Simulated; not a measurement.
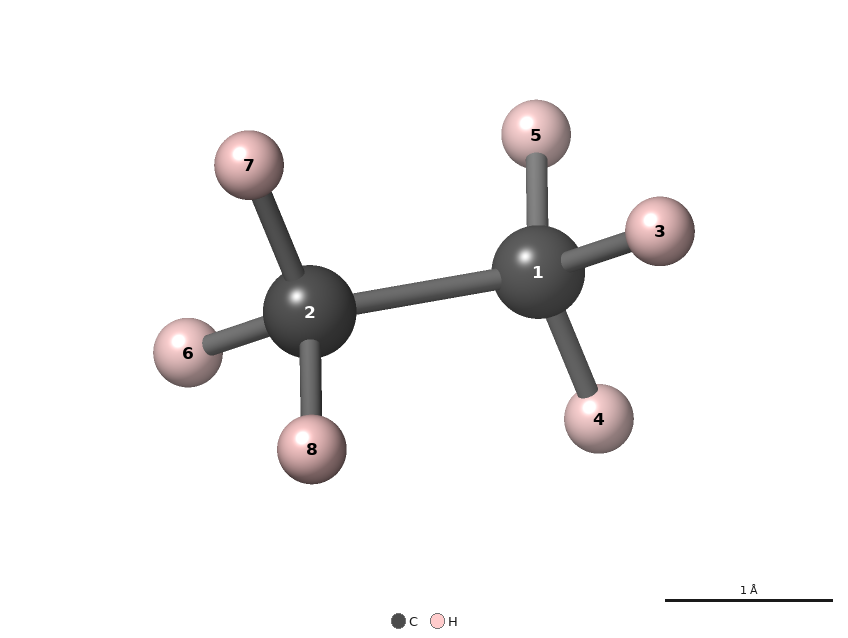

Atoms carry their numbers in the input. Computed geometry: PBE0-D4/def2-TZVP optimisation. No frequency run is at hand to confirm it as a minimum.

Give the bond lengths.

```json
{"bond": "C1–C2", "length (Å)": "1.518"}
{"bond": "C1–H3", "length (Å)": "1.093"}
{"bond": "C1–H4", "length (Å)": "1.093"}
{"bond": "C1–H5", "length (Å)": "1.093"}
{"bond": "C2–H6", "length (Å)": "1.093"}
{"bond": "C2–H7", "length (Å)": "1.093"}
{"bond": "C2–H8", "length (Å)": "1.093"}
```

The PBE0-D4/def2-TZVP relaxation behind this (8 atoms in its input) took 2.8 s of wall time on 2 threads (processor not recorded). The program was a development build.
